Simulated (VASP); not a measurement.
# Density of states by layer: Ta(111)

A slab of 11 layers with Ta(111) faces, relaxed. Calculated in VASP with the PBEsol functional (a plane-wave cutoff of 320 eV and 9 × 9 × 1 k-points). The map gives each layer's density of states an atom. Energies come in steps of 0.2 eV.

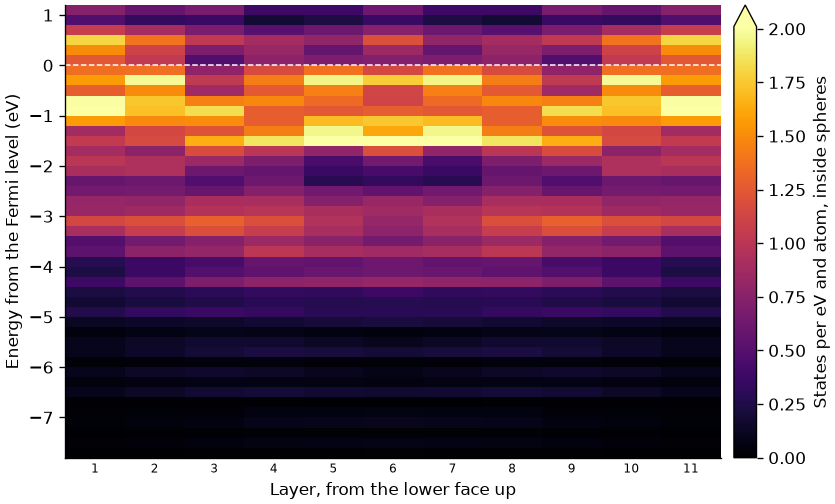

On average between 0 and 1 eV the outermost layers have 1.2 states per eV and atom, the middle layer 0.78. Spin–orbit coupling is left out.

The run (VASP, SCF, PBEsol, Ta, 11 atoms, k-mesh 9×9×1, cutoff 320 eV) took 58 s on 4 MPI ranks of AMD EPYC 7R43 (Zen 3), shared host.
